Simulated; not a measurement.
## 1T-SrI2 monolayer in a perpendicular field

Wanted: the out-of-plane response of the 1T-SrI2 monolayer. A positive field points along +c.

Main program and level: unnamed code; plane-wave DFT, PBE-D3(BJ), built-in PAW.

## Step 1: The starting structure

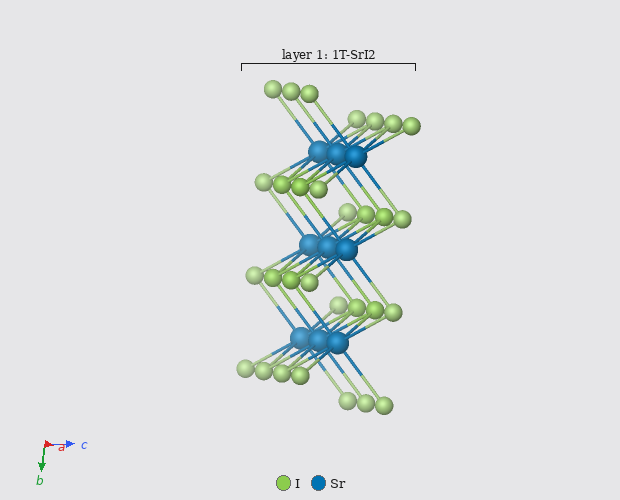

The starting structure, seen from the side, with the c axis across the page (iodine green, strontium blue). 2×2×1 cells are drawn. Some periodic images of atoms are drawn too.

The cell holds 3 atoms: 2 I and 1 Sr. Its edges and angles: a = 4.522 Å, b = 4.522 Å, c = 38.812 Å, α = 90.0°, β = 90.0°, γ = 120.0°. Vacuum lies along c.

## Step 2: Relaxation

The starting cell is a guess, so the in-plane lattice and the atoms are relaxed first, with the slab cut off from its images along the normal.

Input file input.yaml:

```yaml
crystal:
  lattice:
    - [4.522365, 0.0, 0.0]
    - [-2.2611825, 3.9164829752, 0.0]
    - [0.0, 0.0, 38.8123622131]
  atoms:
    - { symbol: I, position: [0.6666666667, 0.3333333333, 0.4495990196] }
    - { symbol: Sr, position: [0.0, 0.0, 0.5] }
    - { symbol: I, position: [0.3333333333, 0.6666666667, 0.5504009804] }
  periodic: [true, true, false]
kpoints:
  mp_grid: { grid: [12, 12, 1] }
hamiltonian:
  xc: pbe
  dispersion: d3bj
scf:
  occupations: { method: fermi_dirac, width: 0.05 }
  convergence: { dr2_threshold: 1.0e-09 }
relax:
  f_tol: 0.004
  max_steps: 90
  cell: {}
output:
  write_potential: true
  write_density: true
  volumetric_format: npy
```

Started as:

```console
$ dft run input.yaml --threads 2 --pin off --max-ram 3072MiB --backend cpu --events-out ev --progress --plain --runs-dir out
```

Numbers of over 12 decimals in the logs are rounded to 6 here.

The log of the run:

```text
Warning: relax.cell: scf.convergence.dr2_threshold = 1e-9 eV is looser than the 1.54995647362e-10 eV advised for a relaxation that steers and ends on the stress (1e-10 eV for each atom of the cell: 3, times the square of relax.cell.stress_2d_tol = 0.05 N/m over 13.9 Å (the atoms' height at the walk's start and 5 Å past either face), 3.594e-2 GPa, over a crystal's default 0.05). What an SCF threshold leaves in a stress goes as its square root, and in the free energy as the threshold itself, and one threshold admits the most on a small cell: [figures from the program's tests cut] Set scf.convergence.dr2_threshold to 1.54995647362e-10 eV or tighter. [rest of the remark cut]
Engine: dft, aarch64-unknown-linux-gnu
Pseudopotentials: kind: paw
Pseudopotential: I, paw, valence charge 17, recommended cutoff 420 eV (normal), I.paw
Pseudopotential: Sr, paw, valence charge 10, recommended cutoff 420 eV (normal), Sr.paw
Functional definition: PBE
  parameter kappa = 0.804
  parameter beta = 0.066725
  exchange = pbe_x(kappa = kappa, mu = beta*pi^2/3)
  correlation = pbe_c(beta = beta)
Crystal: 3 atoms, lattice volume = 687.435 Å³
Basis set: ecut = 420 eV, 13443 PW (Γ), exchange–correlation on 64×64×540 points (8 copies of the dense FFT grid, shifted against one another)
Bands: 27, of which v1, the nominal top of the filled ones, is band 22 counted from 1 (21 counted from 0)
Symmetry: 12 space group operations
Space group: P-3m1 (ITA 164), of the structure as read, at distance tolerance 8.8e-5 Å
k-points: 19 of 144
Non-local potential: I, projectors of the file, l = 0: 2, l = 1: 2, l = 2: 2, l = 3: 2
Non-local potential: Sr, projectors of the file, l = 0: 3, l = 1: 2, l = 2: 2
PAW form: soft (Blöchl's): semilocal exchange-correlation on the pseudo side does not see the compensation charge
PAW one-centre angular grid: I, 590 points (default); XC on 64 Gauss nodes
PAW one-centre angular grid: Sr, 110 points (default); XC on 64 Gauss nodes
Initial density: superposition of atomic densities (neutral atoms: chi_scale 0, normalization atom), corrected by the library's trained network
Initial wavefunctions: pseudopotential atomic-orbital guess
Functional: x = pbe(κ = 0.804, μ = 0.219515), c = pbe(β = 0.066725)
SCF iter   1: F=—  HF=-18575.715380 eV  |F-HF|=—  |Δ(HF+E_count)|=         —  Δρ=2.80e-4  dr2=1.49e-3  ethr=1.77e-3  ⟨swp⟩=22.5  Hψ=4985  notcnv=0  defer=2
preconditioner: auto → Resta (q_TF=auto, 1.726 Å⁻¹)  ε∞=1.4  [insulator: Δε(μ)=3.802 eV  Ē_g=9.052 eV  σ=0.050 eV  W_gap=1.00  n_scr=62 (ndim 8)  ℏωp=5.7 eV  f_vac=0.797  D(μ)=0.00/eV (n_scr^D=0)  ε∞_Penn≈1.4  vacuum switching on, ρ_ref=5.9e-3 e/Å³]
SCF iter   2: F=—  HF=-18575.718186 eV  |F-HF|=—  |Δ(HF+E_count)|=   2.81e-3  Δρ=1.79e-4  dr2=6.90e-4  ethr=3.39e-6  ⟨swp⟩=4.4  Hψ=1642  notcnv=0  defer=18
SCF iter   3: F=—  HF=-18575.718368 eV  |F-HF|=—  |Δ(HF+E_count)|=   1.81e-4  Δρ=8.19e-5  dr2=7.37e-5  ethr=1.57e-6  ⟨swp⟩=2.4  Hψ=688  notcnv=0  defer=19
SCF iter   4: F=—  HF=-18575.718550 eV  |F-HF|=—  |Δ(HF+E_count)|=   1.82e-4  Δρ=3.14e-5  dr2=1.07e-5  ethr=1.67e-7  ⟨swp⟩=2.7  Hψ=756  notcnv=0  defer=19
SCF iter   5: F=—  HF=-18575.718561 eV  |F-HF|=—  |Δ(HF+E_count)|=   1.17e-5  Δρ=9.30e-6  dr2=1.10e-6  ethr=2.44e-8  ⟨swp⟩=3.2  Hψ=1000  notcnv=0  defer=19
SCF iter   6: F=—  HF=-18575.718645 eV  |F-HF|=—  |Δ(HF+E_count)|=   8.41e-5  Δρ=2.39e-6  dr2=3.80e-8  ethr=2.51e-9  ⟨swp⟩=2.6  Hψ=721  notcnv=0  defer=19
SCF iter   7: F=-18575.718646 eV  HF=-18575.718646 eV  |F-HF|=1.13e-9  |Δ(HF+E_count)|=   1.15e-7  Δρ=2.93e-7  dr2=8.36e-10  ethr=2.27e-12  ⟨swp⟩=12.1  Hψ=4900  notcnv=0
SCF 1 converged in 7 iterations: F = -18575.718646 eV  dr2 = 8.36e-10
  greatest PAW one-centre occupation: 0.999 electrons in one spin orbital (limit 2), on the I atom at site 2 (counted from 0), in its partial waves of l = 2
relax step   1: F+E_penalty+E_count = -18575.71864561 eV  Δ(F+E_penalty+E_count) = +0.000e0 eV  max|allowed force component| = 8.777e-2 eV/Å  Δτ_max = 0.0000 Å  P = +0.719 N/m  Ω = 687.435 Å³  fix = [c, alpha, beta]  reactions: c +0.000 N/m  (7 SCF iters, accepted)
Crystal: 3 atoms, lattice volume = 703.134 Å³
Basis set: ecut = 420 eV, 13815 PW (Γ), exchange–correlation on 64×64×540 points (8 copies of the dense FFT grid, shifted against one another)
Initial density: handed on by an earlier stage of this run
Initial wavefunctions: those handed on with the density
iter 1 solved again at ethr=1.14e-5 eV; its pass at ethr=3.10e-3 eV (dr2=5.03e-3 eV) is discarded
SCF iter   1: F=—  HF=-18575.740451 eV  |F-HF|=—  |Δ(HF+E_count)|=         —  Δρ=6.91e-4  dr2=4.32e-3  ethr=1.14e-5  ⟨swp⟩=3.8  Hψ=4272  notcnv=0
preconditioner: auto → Resta (q_TF=auto, 1.719 Å⁻¹)  ε∞=1.4  [insulator: Δε(μ)=3.922 eV  Ē_g=9.057 eV  σ=0.050 eV  W_gap=1.00  n_scr=74 (ndim 8)  ℏωp=5.6 eV  f_vac=0.800  D(μ)=0.00/eV (n_scr^D=0)  ε∞_Penn≈1.4  vacuum switching on, ρ_ref=5.9e-3 e/Å³]
SCF iter   2: F=—  HF=-18575.739822 eV  |F-HF|=—  |Δ(HF+E_count)|=   6.28e-4  Δρ=3.22e-4  dr2=7.42e-4  ethr=9.81e-6  ⟨swp⟩=2.3  Hψ=691  notcnv=0
SCF iter   3: F=—  HF=-18575.739771 eV  |F-HF|=—  |Δ(HF+E_count)|=   5.14e-5  Δρ=1.66e-4  dr2=1.79e-4  ethr=1.69e-6  ⟨swp⟩=2.9  Hψ=747  notcnv=0
SCF iter   4: F=—  HF=-18575.739780 eV  |F-HF|=—  |Δ(HF+E_count)|=   9.22e-6  Δρ=2.45e-5  dr2=3.21e-6  ethr=4.07e-7  ⟨swp⟩=2.6  Hψ=744  notcnv=0
SCF iter   5: F=—  HF=-18575.739855 eV  |F-HF|=—  |Δ(HF+E_count)|=   7.52e-5  Δρ=9.00e-6  dr2=4.18e-7  ethr=7.30e-9  ⟨swp⟩=2.8  Hψ=1056  notcnv=0
SCF iter   6: F=—  HF=-18575.739855 eV  |F-HF|=—  |Δ(HF+E_count)|=   4.01e-8  Δρ=2.41e-6  dr2=1.65e-8  ethr=9.50e-10  ⟨swp⟩=2.5  Hψ=955  notcnv=0
SCF iter   7: F=—  HF=-18575.739855 eV  |F-HF|=—  |Δ(HF+E_count)|=   1.36e-8  Δρ=4.30e-7  dr2=1.06e-9  ethr=3.74e-11  ⟨swp⟩=2.7  Hψ=963  notcnv=0
SCF iter   8: F=-18575.739855 eV  HF=-18575.739855 eV  |F-HF|=1.09e-11  |Δ(HF+E_count)|=  6.15e-10  Δρ=1.37e-7  dr2=1.25e-10  ethr=2.27e-12  ⟨swp⟩=12.0  Hψ=3588  notcnv=0
SCF 2 converged in 8 iterations: F = -18575.739855 eV  dr2 = 1.25e-10
relax step   2: F+E_penalty+E_count = -18575.73985525 eV  Δ(F+E_penalty+E_count) = -2.121e-2 eV  max|allowed force component| = 1.987e-2 eV/Å  Δτ_max = 0.0571 Å  P = +0.678 N/m  Ω = 703.134 Å³  energy of the carried Pulay correction = -1.899e-4 eV  fix = [c, alpha, beta]  reactions: c +0.000 N/m  (8 SCF iters, accepted)
Crystal: 3 atoms, lattice volume = 730.327 Å³
Basis set: ecut = 420 eV, 14319 PW (Γ), exchange–correlation on 64×64×540 points (8 copies of the dense FFT grid, shifted against one another)
iter 1 solved again at ethr=8.33e-6 eV; its pass at ethr=3.10e-3 eV (dr2=3.66e-3 eV) is discarded
SCF iter   1: F=—  HF=-18575.757025 eV  |F-HF|=—  |Δ(HF+E_count)|=         —  Δρ=6.95e-4  dr2=3.09e-3  ethr=8.33e-6  ⟨swp⟩=4.8  Hψ=4788  notcnv=0
preconditioner: auto → Resta (q_TF=auto, 1.708 Å⁻¹)  ε∞=1.4  [insulator: Δε(μ)=4.128 eV  Ē_g=9.053 eV  σ=0.050 eV  W_gap=1.00  n_scr=74 (ndim 8)  ℏωp=5.5 eV  f_vac=0.803  D(μ)=0.00/eV (n_scr^D=0)  ε∞_Penn≈1.4  vacuum switching on, ρ_ref=5.9e-3 e/Å³]
SCF iter   2: F=—  HF=-18575.756821 eV  |F-HF|=—  |Δ(HF+E_count)|=   2.04e-4  Δρ=3.45e-4  dr2=7.02e-4  ethr=7.03e-6  ⟨swp⟩=1.9  Hψ=589  notcnv=0
SCF iter   3: F=—  HF=-18575.756951 eV  |F-HF|=—  |Δ(HF+E_count)|=   1.30e-4  Δρ=1.04e-4  dr2=2.47e-4  ethr=1.60e-6  ⟨swp⟩=3.9  Hψ=1004  notcnv=0
SCF iter   4: F=—  HF=-18575.756900 eV  |F-HF|=—  |Δ(HF+E_count)|=   5.14e-5  Δρ=2.58e-5  dr2=4.03e-6  ethr=5.62e-7  ⟨swp⟩=3.2  Hψ=1002  notcnv=0
SCF iter   5: F=—  HF=-18575.756983 eV  |F-HF|=—  |Δ(HF+E_count)|=   8.29e-5  Δρ=5.10e-6  dr2=1.42e-7  ethr=9.16e-9  ⟨swp⟩=3.0  Hψ=795  notcnv=0
SCF iter   6: F=—  HF=-18575.756983 eV  |F-HF|=—  |Δ(HF+E_count)|=   1.54e-7  Δρ=1.63e-6  dr2=8.93e-9  ethr=3.23e-10  ⟨swp⟩=3.6  Hψ=1208  notcnv=0
SCF iter   7: F=-18575.756983 eV  HF=-18575.756983 eV  |F-HF|=8.29e-10  |Δ(HF+E_count)|=   2.29e-8  Δρ=2.67e-7  dr2=3.90e-10  ethr=2.27e-12  ⟨swp⟩=12.8  Hψ=3787  notcnv=0
SCF 3 converged in 7 iterations: F = -18575.756983 eV  dr2 = 3.90e-10
relax step   3: F+E_penalty+E_count = -18575.75698285 eV  Δ(F+E_penalty+E_count) = -1.713e-2 eV  max|allowed force component| = 7.354e-2 eV/Å  Δτ_max = 0.0627 Å  P = +0.401 N/m  Ω = 730.327 Å³  energy of the carried Pulay correction = -5.090e-4 eV  fix = [c, alpha, beta]  reactions: c +0.000 N/m  (7 SCF iters, accepted)
[...]
relax step   4: F+E_penalty+E_count = -18575.76196416 eV  Δ(F+E_penalty+E_count) = -4.981e-3 eV  max|allowed force component| = 1.968e-2 eV/Å  Δτ_max = 0.0034 Å  P = +0.008 N/m  Ω = 745.732 Å³  energy of the carried Pulay correction = -6.845e-4 eV  fix = [c, alpha, beta]  reactions: c +0.000 N/m  (7 SCF iters, accepted)
[...]
relax step   5: F+E_penalty+E_count = -18575.76220765 eV  Δ(F+E_penalty+E_count) = -2.435e-4 eV  max|allowed force component| = 9.134e-5 eV/Å  Δτ_max = 0.0113 Å  P = +0.015 N/m  Ω = 748.623 Å³  energy of the carried Pulay correction = -7.170e-4 eV  fix = [c, alpha, beta]  reactions: c +0.000 N/m  (6 SCF iters, accepted)
Initial wavefunctions: pseudopotential atomic-orbital guess (no wavefunctions were taken with the density)
iter 1 solved again at ethr=5.77e-6 eV; its pass at ethr=3.10e-3 eV (dr2=2.54e-3 eV) is discarded
SCF iter   1: F=—  HF=-18575.717032 eV  |F-HF|=—  |Δ(HF+E_count)|=         —  Δρ=4.09e-4  dr2=5.18e-5  ethr=5.77e-6  ⟨swp⟩=4.6  Hψ=6430  notcnv=0
preconditioner: auto → Resta (q_TF=auto, 1.701 Å⁻¹)  ε∞=1.4  [insulator: Δε(μ)=4.210 eV  Ē_g=8.989 eV  σ=0.050 eV  W_gap=1.00  n_scr=74 (ndim 8)  ℏωp=5.4 eV  f_vac=0.803  D(μ)=0.00/eV (n_scr^D=0)  ε∞_Penn≈1.4  vacuum switching on, ρ_ref=5.9e-3 e/Å³]
SCF iter   2: F=—  HF=-18575.747284 eV  |F-HF|=—  |Δ(HF+E_count)|=   3.03e-2  Δρ=2.05e-4  dr2=1.92e-5  ethr=1.18e-7  ⟨swp⟩=3.2  Hψ=1021  notcnv=0  defer=1
SCF iter   3: F=—  HF=-18575.757303 eV  |F-HF|=—  |Δ(HF+E_count)|=   1.00e-2  Δρ=1.10e-4  dr2=3.52e-6  ethr=4.35e-8  ⟨swp⟩=3.2  Hψ=863  notcnv=0  defer=1
SCF iter   4: F=—  HF=-18575.761984 eV  |F-HF|=—  |Δ(HF+E_count)|=   4.68e-3  Δρ=3.66e-5  dr2=7.80e-7  ethr=7.99e-9  ⟨swp⟩=3.2  Hψ=848  notcnv=0  defer=1
SCF iter   5: F=—  HF=-18575.762818 eV  |F-HF|=—  |Δ(HF+E_count)|=   8.34e-4  Δρ=1.52e-6  dr2=1.02e-8  ethr=1.77e-9  ⟨swp⟩=3.4  Hψ=835  notcnv=0  defer=1
SCF iter   6: F=-18575.762822 eV  HF=-18575.762822 eV  |F-HF|=8.48e-8  |Δ(HF+E_count)|=   4.03e-6  Δρ=2.90e-7  dr2=7.95e-10  ethr=2.27e-12  ⟨swp⟩=18.5  Hψ=5144  notcnv=0
SCF 6 converged in 6 iterations: F = -18575.762822 eV  dr2 = 7.95e-10
relax step   6: F+E_penalty+E_count = -18575.76282207 eV  Δ(F+E_penalty+E_count) = -6.144e-4 eV  max|allowed force component| = 1.300e-4 eV/Å  Δτ_max = 0.0000 Å  P = +0.013 N/m  Ω = 748.623 Å³  fix = [c, alpha, beta]  reactions: c +0.000 N/m  stress off target by 1.30e-2 N/m on what of the cell is left free  SCF on the basis re-selected at this cell (its energy is not comparable with the rows above)  (6 SCF iters)
basis re-selected at this cell: Δ(F+E_penalty+E_count) = -6.144e-4 eV, ΔP = -0.002 N/m vs the last step (what re-selecting the basis moved, of the pressure what is left beyond the Pulay correction that the steps carried, after the strain that the cell walked since its last selection, with what the two solves' SCF thresholds leave and, on support functions, any second-order correction that the steps lacked; it is no m [...]
WARN: The output density's exchange-correlation potential varies sharply where the density is thin. Do not read a vacuum level from v_tot or v_xc, or from such a field of the output density. On a cell that repeats whose density bears no net charge and no dipole along the vacuum's axis use v_es (v_loc + v_h of the components); under efield.dipole_correction with no amplitude use v_es + v_field, which holds any externa [...]
SCF converged after 6 iterations
Free energy (F): -18575.762822 eV
Harris-Foulkes:  -18575.762822 eV  (|F-HF|=8.48e-8)
Internal energy: -18575.762822 eV  (E = F + TS)
E sigma→0 (E₀):  -18575.762822 eV
Fermi energy:    -4.734663 eV
--- Per-component energies (eV) ---
  E_band       = -1373.607837
  E_kinetic    = 622.057111
  E_local      = -75501.200100  (includes V_loc(G=0)·N_el)
  E_nonlocal   = 21.457573
  E_hartree    = 37389.660598
  E_xc         = -429.321844
  E_vxc        = -418.990472  (∫ρ·V_xc dr)
  E_paw        = -12328.567809  (= ΣΔE_a)
  E_vpaw       = -876.255240  (= ΣTr[D̂ρ^β])
  E_aug_tail   = -0.000030  (compensation charges beyond the density's cutoff)
  E_ewald      = 31650.707921
  E_disp       = -0.556242  (pairwise vdW)
  E_smearing   = -0.000000  (= −TS)
  E_closure    = -0.000000  (closes the sum)
  Σ components = -18575.762822   (vs F -18575.762822, Δ=0.00e0)
--- Forces (eV/Å), atoms counted from 1 ---
  atom   1  I      0.00000000     0.00000000     0.00012996
  atom   2  Sr    -0.00000000    -0.00000000     0.00000000
  atom   3  I      0.00000000    -0.00000000    -0.00012996
  max |Σ_I F_I| component: 2.71e-20 eV/Å
--- 2D stress c σ (N/m, compression-positive) ---
        0.013003       0.000000       0.000000
        0.000000       0.013003      -0.000000
        0.000000      -0.000000       0.000000
  P = ½ c Tr σ = 0.0130 N/m
--- Band table (eV; the first three rows and the last of 19) ---
  k-point 0: bands = [... 18 lower, -7.4755, -7.0764, -6.8488, -6.8488, -2.2386, -1.6939 (-1.6939°), -1.6939 (-1.6939°), -1.4402, ... 1 higher]
  k-point 1: bands = [... 18 lower, -7.4741, -7.0168, -6.9808, -6.8829, -2.0697, -1.7810 (-1.7810°), -1.6104 (-1.6104°), -1.4259, ... 1 higher]
  k-point 2: bands = [... 18 lower, -7.4707, -7.2875, -6.9720, -6.9611, -2.0807, -1.5106 (-1.5106°), -1.3810 (-1.3810°), -1.3430, ... 1 higher]
  k-point 18: bands = [... 18 lower, -8.0322, -7.5246, -7.4079, -7.4079, -1.3806, -1.2879, -1.2879, 0.0466, ... 1 higher]
  ° read free of the cell's end (the report's vacuum.weakly_bound_levels)
--- Relaxed structure (5 steps of the walk, 5 accepted, 1 SCFs on fresh bases) ---
  F+E_penalty+E_count = -18575.76282207 eV   max|allowed force component| = 1.300e-4 eV/Å   (the final SCF, on the basis selected at the relaxed cell)
  cell:  # Å, volume = 748.6227 Å³
    - [4.719339, 0, 0]
    - [-2.359669, 4.087067, 0]
    - [0, 0, 38.8123622131]
  atoms:
    - { symbol: I, position: [0.666667, 0.333333, 0.452889] }
    - { symbol: Sr, position: [0, 0, 0.5] }
    - { symbol: I, position: [0.333333, 0.666667, 0.547111] }
```

It took 53 s on 2 threads of Arm Neoverse V2, shared host; peak memory 0.94 GiB.

The steps of the relaxation:

```csv
step,energy less that of the first step (eV),largest force component (eV/Å),volume (Å³)
1,0.0000,0.0878,687.44
2,-0.0212,0.0199,703.13
3,-0.0383,0.0735,730.33
4,-0.0433,0.0197,745.73
5,-0.0436,0.0001,748.62
6*,-0.0442,0.0001,748.62
```

Relaxation steps marked * repeat the geometry before them on a plane-wave basis chosen anew for their cell, so energy and pressure can jump there.

Forces are held to the 12 operations that the run works with; a distortion that breaks them can't arise in this run.

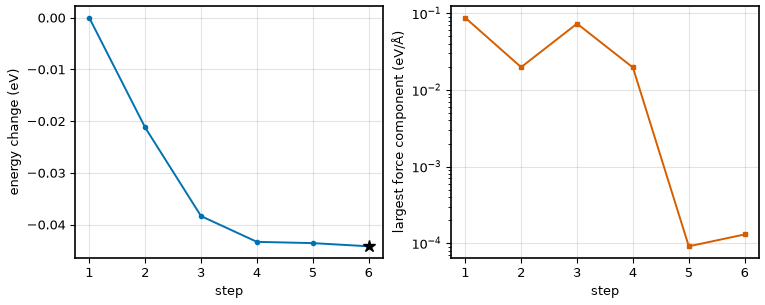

Energy and largest force along the relaxation. Stars mark steps on a basis chosen anew.

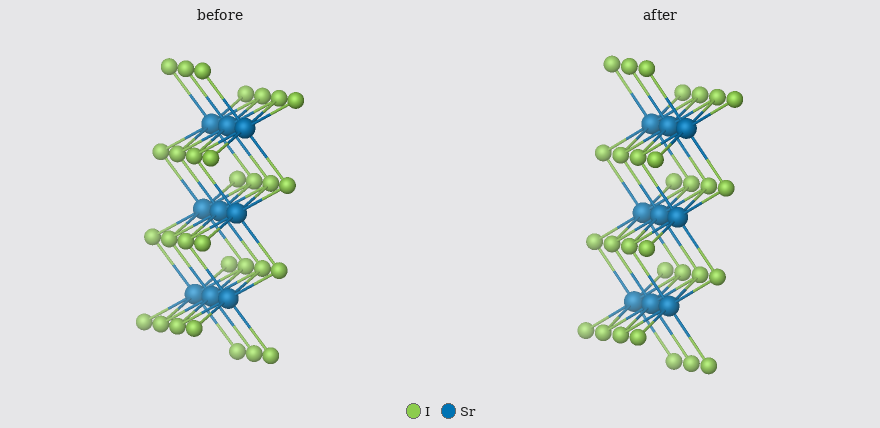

Before and after, at one scale.

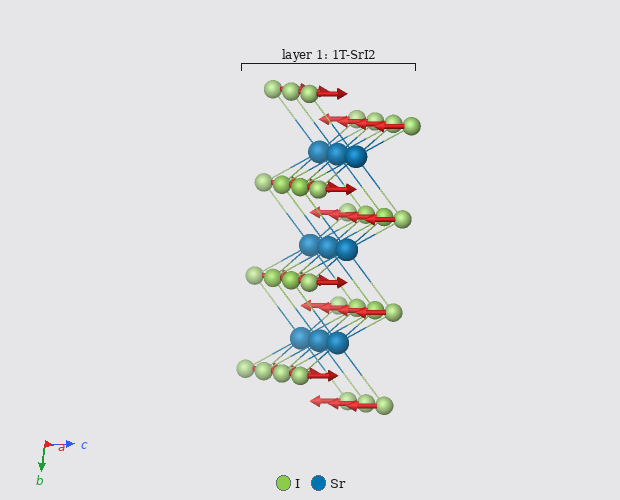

Displacements in the relaxation, exaggerated, measured against the changing cell; the longest in the cell stands for 0.13 Å. 2×2×1 cells are drawn. Some periodic images of atoms are drawn too.

```csv
cell as run,before,after,change
a (Å),4.522,4.719,+4.4 %
b (Å),4.522,4.719,+4.4 %
```

The atoms that moved most (Å, along periodic axes as changes of fractional coordinates times the final cell, across vacuum about the mean position):

```csv
atom,dx,dy,dz,length
I1,0.000,0.000,0.128,0.128
I3,0.000,0.000,-0.128,0.128
```

The relaxed structure:

```xyz
3
Lattice="4.7193 0.0000 0.0000 -2.3597 4.0871 0.0000 0.0000 0.0000 38.8124" Properties=species:S:1:pos:R:3
I     2.3597    1.3624   17.5777
Sr    0.0000    0.0000   19.4062
I     0.0000    2.7247   21.2347
```

This step gave:

- gap on the k-mesh: 4.208 eV

The lattice constant a goes from 4.522 to 4.719 Å.

(Part 1 of 2 ends here.)

[Logs are printed without paths, hosts, clocks, repeated set-up lines and the standing remarks that a program may print on its own settings, such as how far it seeks lower states.]

[Hosts, paths, dates, database ids (printed as entryN), source tags and the programs' standing remarks are cut or masked in the printed files.]

[Maps of the electrostatic potential energy from the program leave out the sawtooth potential of an applied field or a dipole correction, so their vacuum need not be flat; planar profiles and work functions include it.]
